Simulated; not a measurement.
# Single-point calculation of Ga₂AsN

The run: single-point calculation of Ga₂AsN (P4/mmm, 4 atoms in the cell). Method and program: DFT, PBEsol, plane waves, PAW, no spin polarisation.

The structure was built on a prototype by a generator; it need not be a known phase. The geometry comes from this level: r2SCAN. It belongs to a series of runs on one base structure; here: drawn settings.

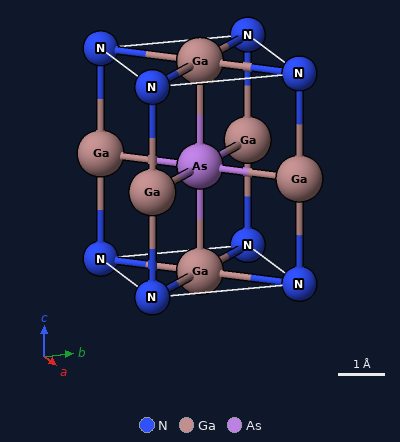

The structure (ball-and-stick view of the cell of the calculation, seen slightly off an axis).

**Results in brief**

```json
{"quantity": "outcome", "value": "converged"}
{"quantity": "space group (tolerance 0.01 Å)", "value": "P4/mmm (123)"}
{"quantity": "electrons treated", "value": "46"}
{"quantity": "free energy", "value": "−12675.8764 eV"}
{"quantity": "Fermi energy", "value": "11.140 eV"}
{"quantity": "band gap", "value": "none (metallic)"}
{"quantity": "hardware", "value": "4 threads of Arm Neoverse V2, 24 GiB of memory available, shared host"}
{"quantity": "wall time", "value": "1.3 s (CPU time 4.4 s)"}
{"quantity": "peak memory", "value": "0.35 GiB"}
```

**Notes**

Settings chosen away from the usual ones: drawn settings. Warnings of the run: the optical spectrum is taken on partly filled bands.

**Input file**
```yaml
crystal:
  lattice:
    - [3.4638989615, 0.0, 0.0]
    - [0.0, 3.4638989615, 0.0]
    - [0.0, 0.0, 4.8450304552]
  atoms:
    - { symbol: "N", position: [0.0, 0.0, 0.0] }
    - { symbol: Ga, position: [0.0, 0.0, 0.5] }
    - { symbol: As, position: [0.5, 0.5, 0.5] }
    - { symbol: Ga, position: [0.5, 0.5, 0.0] }
kpoints:
  mp_grid: { grid: [4, 4, 4] }
hamiltonian:
  xc: pbesol
scf:
  occupations: { method: fermi_dirac, width: 0.02 }
output:
  optics:
    e_range: [2, 15]
    de: 0.1
    sigma: 0.15
    scissors: 0
    scheme: fermi_dirac
    drude_damping: 0.05
    bands: scf
    kdotp_interpolation: "off"
```

Command:
```bash
dft run input.yaml --threads 4 --pin off --max-ram 3686MiB --backend cpu --events-out ev --progress --plain --runs-dir out
```

**Log**
```
Engine: dft, aarch64-unknown-linux-gnu
Pseudopotentials: kind: paw
Pseudopotential: N, paw, valence charge 5, recommended cutoff 420 eV (normal), N.paw
Pseudopotential: Ga, paw, valence charge 13, recommended cutoff 420 eV (normal), Ga.paw
Pseudopotential: As, paw, valence charge 15, recommended cutoff 420 eV (normal), As.paw
Functional definition: PBEsol
  exchange = pbesol_x
  correlation = pbesol_c
Crystal: 4 atoms, lattice volume = 58.134 Å³
Basis set: ecut = 420 eV, 1117 PW (Γ)
Bands: 28, of which v1, the nominal top of the filled ones, is band 23 counted from 1 (22 counted from 0)
Symmetry: 16 space group operations
Space group: P4/mmm (ITA 123), of the structure as read, at distance tolerance 3.9e-5 Å
k-points: 18 of 64
Non-local potential: N, projectors of the file, l = 0: 2, l = 1: 2, l = 2: 1
Non-local potential: Ga, projectors of the file, l = 0: 2, l = 1: 2, l = 2: 3, l = 3: 1
Non-local potential: As, projectors of the file, l = 0: 2, l = 1: 2, l = 2: 3, l = 3: 1
PAW form: soft (Blöchl's): semilocal exchange-correlation on the pseudo side does not see the compensation charge
PAW frozen core: N, regenerated for the run's functional, and the local potential with it (the file was generated under x = pbe(κ = 0.804, μ = 0.2195149727645171), c = pbe(β = 0.06672455060314922))
PAW frozen core: Ga, regenerated for the run's functional, and the local potential with it (the file was generated under x = pbe(κ = 0.804, μ = 0.2195149727645171), c = pbe(β = 0.06672455060314922))
PAW frozen core: As, regenerated for the run's functional, and the local potential with it (the file was generated under x = pbe(κ = 0.804, μ = 0.2195149727645171), c = pbe(β = 0.06672455060314922))
PAW one-centre angular grid: N, 110 points (default); XC on 64 Gauss nodes
PAW one-centre angular grid: Ga, 590 points (default); XC on 64 Gauss nodes
PAW one-centre angular grid: As, 590 points (default); XC on 64 Gauss nodes
Initial density: superposition of atomic densities (neutral atoms: chi_scale 0, normalization atom), corrected by the library's trained network
Initial wavefunctions: pseudopotential atomic-orbital guess
Functional: x = pbesol(κ = 0.804, μ = 0.12345679012345678), c = pbesol(β = 0.046)
SCF iter   1: F=—  HF=-12675.884026 eV  |F-HF|=—  |Δ(HF+E_count)|=         —  Δρ=7.15e-3  dr2=2.53e-2  ethr=1.77e-3  ⟨swp⟩=6.6  Hψ=2077  notcnv=0
preconditioner: auto → Resta (q_TF=auto, 2.624 Å⁻¹)  ε∞=4.8  [insulator: Δε(μ)=0.048 eV  Ē_g=14.957 eV  σ=0.020 eV  W_gap=0.52  n_scr=20 (ndim 8)  ℏωp=29.2 eV  f_vac=0.000  D(μ)=4.92/eV (n_scr^D=58)  ε∞_Penn≈4.8]
SCF iter   2: F=—  HF=-12675.877946 eV  |F-HF|=—  |Δ(HF+E_count)|=   6.08e-3  Δρ=3.29e-3  dr2=6.43e-3  ethr=5.50e-5  ⟨swp⟩=2.9  Hψ=1021  notcnv=0  defer=10
preconditioner: auto → Kerker (q_TF=auto, 2.624 Å⁻¹)  [metal: Δε(μ)=0.042 eV  Ē_g=14.978 eV  σ=0.020 eV  W_gap=0.46  n_scr=20 (ndim 8)  ℏωp=29.2 eV  f_vac=0.000  D(μ)=4.94/eV (n_scr^D=58)]
SCF iter   3: F=—  HF=-12675.876619 eV  |F-HF|=—  |Δ(HF+E_count)|=   1.33e-3  Δρ=9.47e-4  dr2=3.48e-4  ethr=1.40e-5  ⟨swp⟩=2.0  Hψ=740  notcnv=0  defer=10
SCF iter   4: F=—  HF=-12675.876413 eV  |F-HF|=—  |Δ(HF+E_count)|=   2.06e-4  Δρ=3.44e-4  dr2=8.70e-5  ethr=7.57e-7  ⟨swp⟩=2.0  Hψ=766  notcnv=0  defer=10
SCF iter   5: F=—  HF=-12675.876397 eV  |F-HF|=—  |Δ(HF+E_count)|=   1.64e-5  Δρ=9.94e-5  dr2=8.90e-6  ethr=1.89e-7  ⟨swp⟩=2.0  Hψ=774  notcnv=0  defer=10
SCF iter   6: F=—  HF=-12675.876398 eV  |F-HF|=—  |Δ(HF+E_count)|=   6.09e-7  Δρ=2.99e-5  dr2=4.88e-7  ethr=1.94e-8  ⟨swp⟩=2.1  Hψ=813  notcnv=0  defer=10
SCF iter   7: F=—  HF=-12675.876396 eV  |F-HF|=—  |Δ(HF+E_count)|=   1.70e-6  Δρ=1.66e-5  dr2=1.46e-7  ethr=1.06e-9  ⟨swp⟩=2.0  Hψ=794  notcnv=0  defer=10
SCF iter   8: F=—  HF=-12675.876396 eV  |F-HF|=—  |Δ(HF+E_count)|=   5.23e-8  Δρ=4.61e-6  dr2=1.61e-8  ethr=3.16e-10  ⟨swp⟩=2.1  Hψ=706  notcnv=0  defer=10
SCF iter   9: F=—  HF=-12675.876396 eV  |F-HF|=—  |Δ(HF+E_count)|=   1.90e-9  Δρ=9.12e-7  dr2=5.03e-10  ethr=3.51e-11  ⟨swp⟩=2.2  Hψ=798  notcnv=0  defer=10
SCF iter  10: F=—  HF=-12675.876396 eV  |F-HF|=—  |Δ(HF+E_count)|=  8.37e-11  Δρ=2.39e-7  dr2=3.24e-11  ethr=1.09e-12  ⟨swp⟩=2.1  Hψ=900  notcnv=0  defer=10
SCF iter  11: F=-12675.876396 eV  HF=-12675.876396 eV  |F-HF|=1.82e-12  |Δ(HF+E_count)|=  2.73e-11  Δρ=1.12e-7  dr2=6.52e-12  ethr=1.00e-12  ⟨swp⟩=5.4  Hψ=1544  notcnv=0
SCF 1 converged in 11 iterations: F = -12675.876396 eV  dr2 = 6.52e-12
  greatest PAW one-centre occupation: 0.999 electrons in one spin orbital (limit 2), on the As atom at site 2 (counted from 0), in its partial waves of l = 2
```

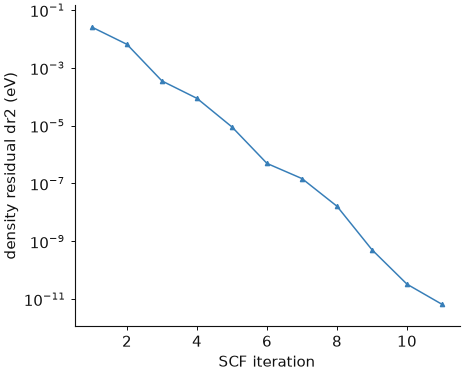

Convergence of the self-consistent field: density residual dr2 against the SCF iteration. The residual falls at every step.

```
SCF converged after 11 iterations
Free energy (F): -12675.876396 eV
Harris-Foulkes:  -12675.876396 eV  (|F-HF|=1.82e-12)
Internal energy: -12675.870252 eV  (E = F + TS)
E sigma→0 (E₀):  -12675.873324 eV
Entropy (-TS):   -0.006143 eV (-1.536 meV/atom)
Fermi energy:    11.140315 eV
--- Per-component energies (eV) ---
  E_band       = -235.293399
  E_kinetic    = 460.819797
  E_local      = -5233.433278  (includes V_loc(G=0)·N_el)
  E_nonlocal   = 231.783325
  E_hartree    = 2594.947147
  E_xc         = -274.694754
  E_vxc        = -270.809874  (∫ρ·V_xc dr)
  E_paw        = -5815.788203  (= ΣΔE_a)
  E_vpaw       = -613.547434  (= ΣTr[D̂ρ^β])
  E_aug_tail   = -0.000173  (compensation charges beyond the density's cutoff)
  E_ewald      = -4642.224598
  E_core_change = 2.720483  (= ΣΔE_core)
  E_smearing   = -0.006143  (= −TS)
  E_closure    = -0.000000  (closes the sum)
  Σ components = -12675.876396   (vs F -12675.876396, Δ=0.00e0)
--- Band table (eV; the first three rows and the last of 18) ---
  k-point 0: bands = ["-24.6236", "-24.6109", "-24.6066", "-24.5835", "-24.5835", "-4.3921", "-4.0003", "-3.9775", "-3.8296", "-3.8296", "-3.7686", "-3.6000", "-3.6000", "-3.5967", "-3.5800", "-3.5246", "-0.0636", "4.9079", "8.0453", "8.3045", "8.3045", "10.7793", "10.8702", "10.8702", "11.9851", "15.2898", "19.7331", "20.2384"]
  k-point 1: bands = ["-24.6236", "-24.6109", "-24.6059", "-24.5834", "-24.5834", "-4.2889", "-3.9992", "-3.9770", "-3.8256", "-3.8256", "-3.7759", "-3.6087", "-3.6087", "-3.5976", "-3.5251", "-3.3213", "-0.9454", "5.3023", "8.6086", "8.6086", "9.0732", "9.5861", "10.4269", "10.4269", "13.9384", "15.5069", "17.6537", "19.1464"]
  k-point 2: bands = ["-24.6236", "-24.6109", "-24.6052", "-24.5834", "-24.5834", "-4.1735", "-3.9982", "-3.9765", "-3.8447", "-3.8212", "-3.8212", "-3.6177", "-3.6177", "-3.5985", "-3.5256", "-2.4058", "-2.3224", "5.6090", "8.5030", "9.2513", "9.2513", "9.6496", "9.6496", "11.8757", "13.3878", "15.7989", "17.5743", "18.5764"]
  k-point 17: bands = ["-24.6288", "-24.6002", "-24.5978", "-24.5854", "-24.5854", "-4.3574", "-3.8592", "-3.8519", "-3.8519", "-3.8187", "-3.8185", "-3.7523", "-3.6480", "-3.6480", "-3.4962", "-0.6677", "0.8744", "5.3653", "5.3653", "5.4662", "5.6182", "7.2307", "7.2307", "12.5365", "15.9868", "16.3697", "17.0848", "17.0848"]
```

**File optics_head.txt**
```
# E[eV]	eps2_interband_xx	eps2_interband_yy	eps2_interband_zz	eps2_interband_xy	eps2_interband_xz	eps2_interband_yz	eps1_interband_xx	eps1_interband_yy	eps1_interband_zz	eps1_interband_xy	eps1_interband_xz	eps1_interband_yz	eps2_xx	eps2_yy	eps2_zz	eps2_xy	eps2_xz	eps2_yz	eps1_xx	eps1_yy	eps1_zz	eps1
# format = dft-optics/6
# intraband_term = drude
# n_periodic_directions = 3
# eps1_interband_at_0(xx yy zz xy xz yz) = 112.803886 112.803886 45.320152 0.000000 0.000000 0.000000
# k_sum = mesh_points (output.optics.kdotp_interpolation: off)
# f_sum_interband_n_eff(xx yy zz) = 11.734726 11.734726 11.694326
# f_sum_interband_n_eff_momentum_only(xx yy zz) = 12.607733 12.607733 12.436166
# fermi_ev = 11.140315
# fermi_mp_grid = 4 4 4
# fermi_mp_shift = 0 0 0
# occupation_method = fermi_dirac
# smearing_width_ev = 2e-2
# intraband_participation_number = 11.214046 of 64 mesh points
# drude_damping_ev = 5e-2
# drude_plasma_energy_squared_ev2(xx yy zz xy xz yz) = 304.112910 304.112910 71.363778 0.000000 0.000000 0.000000
# drude_plasma_energy_ev(xx yy zz) = 17.438833 17.438833 8.447708
# intraband_mesh_error_estimate(xx yy zz lowest highest) = +7.205086 +7.205086 +0.909284 +0.909284 +7.205086
# f_sum_intraband_n_eff(xx yy zz) = 12.821747 12.821747 3.008778
# unresolved_interband_energy_squared_ev2(xx yy zz xy xz yz) = 0.000000 0.000000 0.000000 0.000000 0.000000 0.000000
# f_sum_unresolved_interband_n_eff(xx yy zz) = 0.000000 0.000000 0.000000
# f_sum_n_eff(xx yy zz) = 24.556473 24.556473 14.703104 of n_electrons = 46.000000
# loss_f_sum_n_eff(xx yy zz) = 24.546054 24.546054 14.700865
# perfect_screening_sum(xx yy zz) = 0.999958 0.999958 0.999992
# perfect_screening_sum_on_rows(xx yy zz) = 0.528986 0.528986 0.999983
# perfect_screening_limit(xx yy zz) = 1.000000 1.000000 1.000000
# the maxima of the summed bands' own loss function (the loss_summed_bands columns) are measured between the rows too: peak_sampling_summed_bands says what part of their heights the rows count for, and missed_extrema_summed_bands lists those of which they count for under four fifths, the half width
# peak_sampling_summed_bands_xx(least_part_sampled least_sampled_at_ev n_extrema n_missed) = 9.894075e-1 8.948772970728198 10 0
# peak_sampling_summed_bands_yy(least_part_sampled least_sampled_at_ev n_extrema n_missed) = 9.894075e-1 8.948772970728191 10 0
# peak_sampling_summed_bands_zz(least_part_sampled least_sampled_at_ev n_extrema n_missed) = 8.774295e-1 2.334827834261452 11 0
# n_bands = 28
# the loss_summed_bands columns' heights are not shown to be converged in n_bands (the SCF's count)
# valid_up_to_ev = 3.765464
# loss_band_truncation_warned_of = loss_summed_bands_xx loss_summed_bands_yy loss_summed_bands_zz
# evaluated_top_ev = 47.900000
# all_electron_strengths = true
```
